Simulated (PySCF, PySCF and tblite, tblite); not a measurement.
**C8H11N: conformers and averaged spectra**

Which conformers does C8H11N (`CNCc1ccccc1`) populate, and what do their averaged NMR parameters look like?

Programs: PySCF 2.14.0 with density-fitted response routines of our own, and tblite 0.8.0. All values are computed, except where a source is named. Atoms count from 0 throughout.

## 1. The starting structure

20 atoms, charge 0, multiplicity 1; geometry from: MMFF94s geometry.

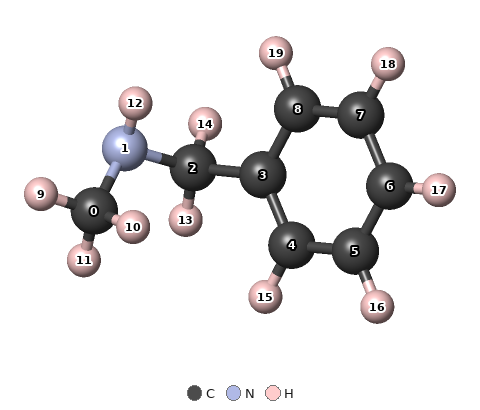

The starting geometry (carbon dark grey, nitrogen light blue, hydrogen pink), atoms numbered.

## 2. GFN2-xTB relaxation, conformer 1

Job settings and geometry (Å):

```
{"job": {"xc": "GFN2-xTB", "basis": "xTB", "kind": "relax"}, "charge": 0, "multiplicity": 1}
C      2.611900     0.355100     0.622300
N      2.147100    -0.847500    -0.059100
C      1.161300    -0.583900    -1.080600
C     -0.208400    -0.214000    -0.540400
C     -0.656800     1.105400    -0.534600
C     -1.913500     1.436000    -0.024400
C     -2.724500     0.446100     0.511000
C     -2.284500    -0.876200     0.536700
C     -1.033300    -1.215700     0.014200
H      3.396100     0.100100     1.332800
H      1.798900     0.835200     1.192000
H      3.014600     1.075200    -0.087400
H      1.746700    -1.487100     0.648200
H      1.513600     0.193700    -1.776900
H      1.038800    -1.473500    -1.697200
H     -0.030500     1.895100    -0.941600
H     -2.245800     2.472800    -0.031300
H     -3.701700     0.695100     0.919200
H     -2.928200    -1.653000     0.956500
H     -0.706900    -2.248400     0.037700
```

On the command line:

```console
> OMP_NUM_THREADS=1 python ens_run.py task.json out
```

This one command runs the whole study; its stages follow in the order run.

What it wrote:

```text
step      E/eV     max force
  0    -697.47961    0.861
  1    -697.51366    0.402
  2    -697.53233    0.421
  3    -697.54495    0.233
  4    -697.54835    0.127
  5    -697.55119    0.133
  6    -697.55323    0.154
  7    -697.55481    0.088
  8    -697.55557    0.064
  9    -697.55601    0.044
 10    -697.55631    0.047
 11    -697.55657    0.035
 12    -697.55657    0.035
 13    -697.55668    0.031
 14    -697.55685    0.025
 15    -697.55692    0.030
 16    -697.55716    0.030
 17    -697.55736    0.032
 18    -697.55758    0.038
 19    -697.55779    0.042
 20    -697.55805    0.039
 21    -697.55835    0.038
 22    -697.55867    0.044
 23    -697.55899    0.040
 24    -697.55933    0.041
 25    -697.55964    0.038
 26    -697.55987    0.037
 27    -697.56004    0.036
 28    -697.56025    0.033
 29    -697.56055    0.047
 30    -697.56098    0.059
 31    -697.56143    0.056
 32    -697.56177    0.040
 33    -697.56201    0.039
 34    -697.56219    0.031
 35    -697.56237    0.032
 36    -697.56253    0.029
 37    -697.56270    0.030
 38    -697.56286    0.032
 39    -697.56303    0.030
 40    -697.56317    0.028
 41    -697.56328    0.025
 42    -697.56339    0.025
 43    -697.56349    0.021
 44    -697.56359    0.022
 45    -697.56366    0.016
 46    -697.56371    0.013
 47    -697.56376    0.013
 48    -697.56380    0.013
 49    -697.56384    0.014
 50    -697.56389    0.014
 51    -697.56392    0.014
 52    -697.56396    0.013
 53    -697.56400    0.016
 54    -697.56404    0.017
 55    -697.56407    0.017
 56    -697.56410    0.014
 57    -697.56412    0.010
 58    -697.56414    0.011
 59    -697.56415    0.012
 60    -697.56417    0.013
 61    -697.56418    0.011
 62    -697.56420    0.009
 63    -697.56421    0.007
 64    -697.56422    0.009
 65    -697.56423    0.009
 66    -697.56424    0.009
 67    -697.56425    0.008
 68    -697.56426    0.009
 69    -697.56427    0.008
 70    -697.56428    0.008
 71    -697.56428    0.006
 72    -697.56429    0.005
 73    -697.56429    0.005
 74    -697.56429    0.003
```

Gain 0.085 eV; displacement 0.10 Å root mean square.

**GFN2-xTB relaxation, conformer 2**

Job settings and geometry (Å):

```
{"job": {"xc": "GFN2-xTB", "basis": "xTB", "kind": "relax"}, "charge": 0, "multiplicity": 1}
C     -3.286400     0.442400    -0.506400
N     -1.865100     0.685200    -0.470200
C     -1.111100    -0.584100    -0.420900
C      0.363200    -0.324700    -0.300900
C      1.047300    -0.678500     0.889300
C      2.415600    -0.445000     0.993300
C      3.122100     0.140000    -0.063200
C      2.457600     0.493600    -1.225100
C      1.085100     0.253400    -1.344100
H     -3.580100    -0.120300    -1.396100
H     -3.823900     1.402500    -0.544700
H     -3.646500    -0.097200     0.383400
H     -1.631200     1.220800     0.382800
H     -1.459900    -1.200800     0.410900
H     -1.298800    -1.146900    -1.340100
H      0.514700    -1.127700     1.728400
H      2.944100    -0.712500     1.912800
H      4.187600     0.313400     0.031000
H      2.993700     0.951100    -2.045300
H      0.566900     0.545700    -2.251700
```

What it wrote:

```text
step      E/eV     max force
  0    -697.42974    1.079
  1    -697.47024    0.488
  2    -697.48409    0.256
  3    -697.49511    0.236
  4    -697.49840    0.127
  5    -697.50064    0.121
  6    -697.50245    0.105
  7    -697.50424    0.108
  8    -697.50533    0.076
  9    -697.50599    0.071
 10    -697.50646    0.061
 11    -697.50684    0.037
 12    -697.50684    0.037
 13    -697.50699    0.027
 14    -697.50717    0.027
 15    -697.50726    0.025
 16    -697.50746    0.036
 17    -697.50762    0.041
 18    -697.50783    0.035
 19    -697.50806    0.041
 20    -697.50830    0.042
 21    -697.50852    0.041
 22    -697.50873    0.040
 23    -697.50895    0.042
 24    -697.50918    0.038
 25    -697.50934    0.027
 26    -697.50944    0.021
 27    -697.50953    0.028
 28    -697.50963    0.028
 29    -697.50977    0.031
 30    -697.50992    0.028
 31    -697.51006    0.027
 32    -697.51021    0.032
 33    -697.51039    0.033
 34    -697.51058    0.034
 35    -697.51077    0.030
 36    -697.51090    0.027
 37    -697.51098    0.023
 38    -697.51104    0.021
 39    -697.51110    0.019
 40    -697.51116    0.024
 41    -697.51123    0.025
 42    -697.51129    0.025
 43    -697.51133    0.019
 44    -697.51137    0.015
 45    -697.51141    0.017
 46    -697.51145    0.014
 47    -697.51148    0.016
 48    -697.51150    0.012
 49    -697.51153    0.014
 50    -697.51156    0.014
 51    -697.51159    0.011
 52    -697.51161    0.011
 53    -697.51162    0.012
 54    -697.51165    0.015
 55    -697.51168    0.014
 56    -697.51170    0.011
 57    -697.51172    0.009
 58    -697.51174    0.012
 59    -697.51175    0.013
 60    -697.51178    0.011
 61    -697.51180    0.010
 62    -697.51182    0.011
 63    -697.51185    0.018
 64    -697.51190    0.025
 65    -697.51197    0.028
 66    -697.51206    0.024
 67    -697.51214    0.020
 68    -697.51222    0.024
 69    -697.51229    0.029
 70    -697.51236    0.026
 71    -697.51244    0.020
 72    -697.51252    0.022
 73    -697.51261    0.024
 74    -697.51269    0.022
 75    -697.51275    0.017
 76    -697.51280    0.015
 77    -697.51284    0.018
 78    -697.51290    0.020
 79    -697.51297    0.024
 80    -697.51304    0.021
 81    -697.51311    0.018
 82    -697.51318    0.021
 83    -697.51327    0.027
 84    -697.51341    0.031
 85    -697.51358    0.036
 86    -697.51379    0.041
 87    -697.51403    0.037
 88    -697.51422    0.037
 89    -697.51434    0.065
 90    -697.51457    0.053
 91    -697.51480    0.038
 92    -697.51505    0.027
 93    -697.51524    0.035
 94    -697.51544    0.041
 95    -697.51578    0.047
 96    -697.51622    0.057
 97    -697.51686    0.056
 98    -697.51729    0.048
 99    -697.51677    0.116
100    -697.51782    0.032
101    -697.51795    0.026
102    -697.51815    0.023
103    -697.51822    0.020
104    -697.51829    0.017
105    -697.51834    0.015
106    -697.51838    0.011
107    -697.51841    0.010
108    -697.51843    0.011
109    -697.51845    0.010
110    -697.51847    0.010
111    -697.51850    0.012
112    -697.51852    0.011
113    -697.51855    0.013
114    -697.51858    0.013
115    -697.51862    0.013
116    -697.51867    0.013
117    -697.51870    0.014
118    -697.51873    0.012
119    -697.51876    0.011
120    -697.51878    0.012
121    -697.51881    0.013
122    -697.51884    0.010
123    -697.51886    0.011
124    -697.51889    0.014
125    -697.51891    0.015
126    -697.51893    0.015
127    -697.51897    0.017
128    -697.51902    0.020
129    -697.51909    0.022
130    -697.51915    0.018
131    -697.51920    0.012
132    -697.51924    0.013
133    -697.51929    0.020
134    -697.51935    0.021
135    -697.51939    0.024
136    -697.51937    0.024
137    -697.51944    0.013
138    -697.51945    0.013
139    -697.51949    0.012
140    -697.51951    0.012
141    -697.51954    0.011
142    -697.51957    0.012
143    -697.51959    0.008
144    -697.51961    0.009
145    -697.51963    0.009
146    -697.51965    0.009
147    -697.51966    0.007
148    -697.51967    0.005
149    -697.51967    0.004
150    -697.51968    0.004
```

Relaxing gained 0.090 eV and moved the atoms by 0.32 Å on average (rms).

## 3. GFN2-xTB relaxation, conformer 3

Job settings and geometry (Å):

```
{"job": {"xc": "GFN2-xTB", "basis": "xTB", "kind": "relax"}, "charge": 0, "multiplicity": 1}
C     -2.545500     0.126600     0.616900
N     -2.160800    -0.018100    -0.786700
C     -0.979400    -0.902700    -0.918500
C      0.293900    -0.296200    -0.399700
C      1.055600    -0.989500     0.574300
C      2.246700    -0.444700     1.040000
C      2.699800     0.789400     0.560700
C      1.959100     1.479400    -0.385600
C      0.763700     0.928800    -0.865500
H     -2.787400    -0.838100     1.083100
H     -3.460700     0.743500     0.666800
H     -1.789600     0.633900     1.210800
H     -2.936200    -0.434200    -1.282900
H     -1.186300    -1.873700    -0.460900
H     -0.841200    -1.091500    -1.987900
H      0.720700    -1.947800     0.963000
H      2.834900    -0.977500     1.790300
H      3.627100     1.203900     0.936200
H      2.297100     2.438500    -0.756600
H      0.183200     1.480400    -1.600900
```

What it wrote:

```text
step      E/eV     max force
  0    -697.41235    1.178
  1    -697.46004    0.476
  2    -697.47391    0.335
  3    -697.49101    0.196
  4    -697.49503    0.148
  5    -697.49871    0.132
  6    -697.50117    0.119
  7    -697.50384    0.098
  8    -697.50544    0.089
  9    -697.50638    0.080
 10    -697.50702    0.059
 11    -697.50769    0.068
 12    -697.50835    0.067
 13    -697.50895    0.059
 14    -697.50952    0.056
 15    -697.51013    0.054
 16    -697.51073    0.063
 17    -697.51122    0.052
 18    -697.51163    0.059
 19    -697.51207    0.061
 20    -697.51262    0.061
 21    -697.51320    0.052
 22    -697.51368    0.050
 23    -697.51402    0.039
 24    -697.51402    0.039
 25    -697.51416    0.034
 26    -697.51440    0.032
 27    -697.51447    0.026
 28    -697.51463    0.025
 29    -697.51473    0.027
 30    -697.51484    0.028
 31    -697.51495    0.030
 32    -697.51510    0.033
 33    -697.51526    0.041
 34    -697.51545    0.039
 35    -697.51564    0.045
 36    -697.51584    0.041
 37    -697.51606    0.039
 38    -697.51630    0.047
 39    -697.51655    0.043
 40    -697.51677    0.035
 41    -697.51695    0.029
 42    -697.51712    0.037
 43    -697.51731    0.034
 44    -697.51746    0.027
 45    -697.51758    0.025
 46    -697.51768    0.029
 47    -697.51781    0.031
 48    -697.51794    0.026
 49    -697.51804    0.019
 50    -697.51812    0.016
 51    -697.51818    0.016
 52    -697.51824    0.020
 53    -697.51832    0.020
 54    -697.51839    0.021
 55    -697.51847    0.020
 56    -697.51854    0.025
 57    -697.51861    0.023
 58    -697.51867    0.016
 59    -697.51871    0.014
 60    -697.51874    0.013
 61    -697.51877    0.011
 62    -697.51879    0.010
 63    -697.51881    0.009
 64    -697.51883    0.009
 65    -697.51884    0.010
 66    -697.51886    0.007
 67    -697.51887    0.007
 68    -697.51888    0.010
 69    -697.51890    0.013
 70    -697.51891    0.013
 71    -697.51893    0.010
 72    -697.51894    0.009
 73    -697.51896    0.009
 74    -697.51898    0.012
 75    -697.51901    0.012
 76    -697.51904    0.013
 77    -697.51908    0.012
 78    -697.51912    0.014
 79    -697.51917    0.017
 80    -697.51923    0.019
 81    -697.51931    0.023
 82    -697.51939    0.022
 83    -697.51949    0.022
 84    -697.51958    0.023
 85    -697.51966    0.020
 86    -697.51971    0.019
 87    -697.51975    0.015
 88    -697.51978    0.016
 89    -697.51981    0.014
 90    -697.51984    0.016
 91    -697.51987    0.013
 92    -697.51989    0.011
 93    -697.51992    0.013
 94    -697.51994    0.013
 95    -697.51997    0.014
 96    -697.51999    0.015
 97    -697.52003    0.015
 98    -697.52006    0.014
 99    -697.52008    0.010
100    -697.52009    0.009
101    -697.52010    0.008
102    -697.52012    0.010
103    -697.52014    0.012
104    -697.52016    0.010
105    -697.52018    0.010
106    -697.52019    0.008
107    -697.52021    0.010
108    -697.52022    0.009
109    -697.52025    0.013
110    -697.52028    0.014
111    -697.52033    0.018
112    -697.52038    0.016
113    -697.52043    0.013
114    -697.52046    0.011
115    -697.52048    0.010
116    -697.52051    0.010
117    -697.52052    0.010
118    -697.52054    0.009
119    -697.52056    0.009
120    -697.52057    0.012
121    -697.52060    0.014
122    -697.52064    0.016
123    -697.52068    0.017
124    -697.52073    0.017
125    -697.52078    0.016
126    -697.52083    0.017
127    -697.52089    0.016
128    -697.52095    0.015
129    -697.52100    0.013
130    -697.52104    0.016
131    -697.52107    0.013
132    -697.52110    0.009
133    -697.52111    0.009
134    -697.52112    0.010
135    -697.52114    0.009
136    -697.52116    0.008
137    -697.52117    0.008
138    -697.52119    0.007
139    -697.52120    0.008
140    -697.52121    0.007
141    -697.52122    0.006
142    -697.52122    0.006
143    -697.52123    0.005
144    -697.52123    0.004
145    -697.52124    0.004
146    -697.52124    0.004
```

The energy fell by 0.109 eV, and the atoms moved 0.18 Å (root mean square).

## 4. Shieldings, conformer 1: PBE0/pcSseg-1 in chloroform

Job settings and geometry (Å):

```
{"job": {"xc": "PBE0", "basis": "pcSseg-1", "solvent": "chloroform", "kind": "nmr", "pop": true}, "charge": 0, "multiplicity": 1}
C      2.479736     0.382084     0.658770
N      2.144798    -0.820416    -0.077020
C      1.148571    -0.613182    -1.121005
C     -0.209375    -0.231872    -0.583847
C     -0.631713     1.091087    -0.566887
C     -1.846282     1.435906     0.000974
C     -2.652886     0.460746     0.561237
C     -2.241181    -0.861647     0.549163
C     -1.026622    -1.203286    -0.016890
H      3.232753     0.133810     1.405148
H      1.623295     0.850781     1.165284
H      2.906464     1.105686    -0.036597
H      1.806664    -1.528940     0.568795
H      1.528097     0.167150    -1.786150
H      1.077945    -1.547025    -1.686880
H     -0.006578     1.856021    -1.005984
H     -2.162702     2.469036     0.007487
H     -3.600331     0.729464     1.004962
H     -2.868251    -1.627727     0.982076
H     -0.707550    -2.236999    -0.025672
```

What it wrote:

```text
coarse grid: 16576 points
cycle   1  E = -365.6372343376  dE =  1.379e+00  |g| = 4.030e-01  |ddm| = 4.194e+00
cycle   2  E = -365.6428836029  dE = -5.649e-03  |g| = 3.995e-01  |ddm| = 9.616e-01
cycle   3  E = -365.6822526447  dE = -3.937e-02  |g| = 4.863e-02  |ddm| = 4.180e-01
cycle   4  E = -365.6825904045  dE = -3.378e-04  |g| = 2.533e-02  |ddm| = 6.239e-02
cycle   5  E = -365.6827237230  dE = -1.333e-04  |g| = 5.772e-03  |ddm| = 2.780e-02
cycle   6  E = -365.6827302806  dE = -6.558e-06  |g| = 1.807e-03  |ddm| = 6.897e-03
final grid: 159752 points
cycle   7  E = -365.7335349062  dE = -4.391e-05  |g| = 9.026e-03  |ddm| = 5.050e-02
cycle   8  E = -365.7335281575  dE =  6.749e-06  |g| = 1.044e-02  |ddm| = 2.088e-02
cycle   9  E = -365.7335560380  dE = -2.788e-05  |g| = 1.622e-03  |ddm| = 1.146e-02
cycle  10  E = -365.7335567324  dE = -6.944e-07  |g| = 2.421e-04  |ddm| = 1.601e-03
cycle  11  E = -365.7335567459  dE = -1.353e-08  |g| = 8.316e-05  |ddm| = 2.750e-04
cycle  12  E = -365.7335567473  dE = -1.397e-09  |g| = 2.967e-05  |ddm| = 1.005e-04
cycle  13  E = -365.7335567475  dE = -1.825e-10  |g| = 3.994e-06  |ddm| = 3.005e-05
converged SCF energy = -365.7335567475

GIAO shielding tensors (ppm)
atom      isotropic    diamagn.    paramagn.     s11        s22        s33       span
  0 C      151.091     246.866     -95.774    133.056    137.814    182.404     49.348
  1 N      214.320     321.279    -106.959    165.967    204.898    272.094    106.127
  2 C      127.281     243.403    -116.121    111.964    126.344    143.536     31.571
  3 C       39.860     262.894    -223.034    -59.493     -0.066    179.138    238.630
  4 C       51.300     251.958    -200.658    -55.651     44.090    165.462    221.113
  5 C       53.915     253.796    -199.881    -56.082     39.698    178.130    234.212
  6 C       54.571     254.121    -199.550    -55.610     39.120    180.203    235.813
  7 C       51.679     253.919    -202.239    -60.474     37.096    178.415    238.889
  8 C       53.023     251.899    -198.876    -53.725     41.869    170.924    224.650
  9 H       29.139      28.293       0.846     24.375     26.715     36.326     11.951
 10 H       29.470      31.715      -2.245     23.977     31.182     33.252      9.275
 11 H       29.678      29.686      -0.008     26.192     26.861     35.981      9.789
 12 H       31.390      34.236      -2.845     23.067     30.529     40.574     17.507
 13 H       28.433      31.222      -2.789     24.555     28.083     32.661      8.106
 14 H       27.347      30.061      -2.714     23.029     26.680     32.333      9.304
 15 H       24.135      33.664      -9.529     20.666     23.124     28.616      7.950
 16 H       23.980      30.485      -6.504     20.477     24.516     26.947      6.470
 17 H       24.012      29.648      -5.636     20.667     24.808     26.561      5.895
 18 H       23.845      30.284      -6.439     20.440     24.289     26.805      6.366
 19 H       23.996      33.377      -9.381     20.347     22.807     28.834      8.487
```

Run time: 54 s. Hardware: 1 thread of Arm Neoverse V1, shared host; peak memory 1.1 GiB.

In short: HOMO -6.36 eV, LUMO -0.23 eV; dipole 1.09 D.

## 5. Shieldings, conformer 2: PBE0/pcSseg-1 in chloroform

Job settings and geometry (Å):

```
{"job": {"xc": "PBE0", "basis": "pcSseg-1", "solvent": "chloroform", "kind": "nmr", "pop": false}, "charge": 0, "multiplicity": 1}
C     -3.266759     0.428204    -0.685569
N     -1.832754     0.613462    -0.651686
C     -1.121711    -0.566083    -0.189704
C      0.362387    -0.324369    -0.150189
C      1.143915    -0.843511     0.872717
C      2.510848    -0.625977     0.893045
C      3.109646     0.120210    -0.106840
C      2.335752     0.644479    -1.129010
C      0.971293     0.421311    -1.152179
H     -3.500389    -0.354877    -1.408119
H     -3.736602     1.354178    -1.012401
H     -3.697175     0.136898     0.285881
H     -1.600309     1.399489    -0.050378
H     -1.469615    -0.908391     0.802694
H     -1.335329    -1.371589    -0.904519
H      0.680289    -1.423930     1.658543
H      3.108297    -1.037003     1.694068
H      4.175749     0.293254    -0.089154
H      2.798709     1.228353    -1.911416
H      0.358612     0.826569    -1.942750
```

What it wrote:

```text
coarse grid: 16576 points
cycle   1  E = -365.6371837531  dE =  1.386e+00  |g| = 4.030e-01  |ddm| = 4.218e+00
cycle   2  E = -365.6418896742  dE = -4.706e-03  |g| = 4.051e-01  |ddm| = 9.795e-01
cycle   3  E = -365.6822871910  dE = -4.040e-02  |g| = 5.063e-02  |ddm| = 4.488e-01
cycle   4  E = -365.6826486516  dE = -3.615e-04  |g| = 2.700e-02  |ddm| = 6.405e-02
cycle   5  E = -365.6828044985  dE = -1.558e-04  |g| = 5.200e-03  |ddm| = 2.951e-02
cycle   6  E = -365.6828096963  dE = -5.198e-06  |g| = 2.314e-03  |ddm| = 6.645e-03
final grid: 159752 points
cycle   7  E = -365.7344687763  dE = -3.939e-05  |g| = 9.393e-03  |ddm| = 5.112e-02
cycle   8  E = -365.7344604961  dE =  8.280e-06  |g| = 1.105e-02  |ddm| = 2.209e-02
cycle   9  E = -365.7344917388  dE = -3.124e-05  |g| = 1.665e-03  |ddm| = 1.217e-02
cycle  10  E = -365.7344924649  dE = -7.261e-07  |g| = 2.257e-04  |ddm| = 1.589e-03
cycle  11  E = -365.7344924757  dE = -1.082e-08  |g| = 1.013e-04  |ddm| = 2.831e-04
cycle  12  E = -365.7344924779  dE = -2.177e-09  |g| = 2.503e-05  |ddm| = 1.220e-04
cycle  13  E = -365.7344924780  dE = -1.346e-10  |g| = 4.706e-06  |ddm| = 2.792e-05
converged SCF energy = -365.7344924780

GIAO shielding tensors (ppm)
atom      isotropic    diamagn.    paramagn.     s11        s22        s33       span
  0 C      147.316     241.728     -94.412    120.046    136.336    185.566     65.520
  1 N      218.025     322.562    -104.537    176.114    222.072    255.889     79.774
  2 C      125.724     246.930    -121.207     99.507    124.748    152.916     53.408
  3 C       38.466     260.779    -222.314    -60.224      3.801    171.820    232.043
  4 C       53.891     250.465    -196.574    -50.858     46.148    166.384    217.241
  5 C       53.280     253.848    -200.568    -57.427     39.000    178.268    235.694
  6 C       54.421     254.019    -199.598    -54.598     39.242    178.619    233.218
  7 C       52.693     254.056    -201.363    -58.912     38.168    178.822    237.734
  8 C       53.034     249.879    -196.846    -55.590     34.663    180.029    235.619
  9 H       29.014      27.562       1.452     24.987     26.938     35.117     10.130
 10 H       28.605      26.776       1.829     23.860     26.511     35.445     11.585
 11 H       28.982      27.430       1.552     24.378     26.830     35.738     11.360
 12 H       31.297      35.746      -4.449     23.076     32.701     38.113     15.036
 13 H       27.914      33.051      -5.137     23.082     27.561     33.098     10.016
 14 H       27.629      31.525      -3.896     24.839     27.200     30.848      6.010
 15 H       24.057      33.176      -9.119     20.315     23.437     28.419      8.104
 16 H       24.006      29.960      -5.954     20.577     24.626     26.815      6.238
 17 H       24.065      29.190      -5.126     20.708     24.880     26.606      5.898
 18 H       23.921      30.202      -6.282     20.427     24.331     27.004      6.578
 19 H       23.387      33.357      -9.971     18.674     21.851     29.635     10.961
```

It took 44 s on 1 thread of Arm Neoverse V1, shared host; peak memory 1.2 GiB.

This run: HOMO -6.43 eV, LUMO -0.16 eV; dipole 1.37 D.

(Part 1 of 3 ends here.)
